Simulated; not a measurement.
# Atomic motion in the optical modes of KCl

KCl (space group P6₃/mmc, No. 194). The arrows show how the atoms move in one of the vibrations at the zone centre; half a period later all arrows turn round. Modes computed with PBEsol by linear response, at the computed lattice constants.

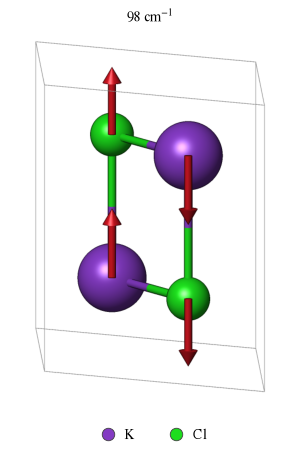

The mode at 98 cm⁻¹: K has 54 % of the kinetic energy.

This is a hypothetical crystal: its structure was drawn up for calculations, not measured. Its layers are held together partly by dispersion forces, which PBEsol leaves out, so spacings and soft modes between them are uncertain.

The run (DFPT phonons and Raman tensors, PBEsol, KCl, 4 atoms, k-mesh 6×6×4, cutoff 420 eV) took 75 s on 4 threads of Intel Xeon Platinum 8488C (Sapphire Rapids), shared host.
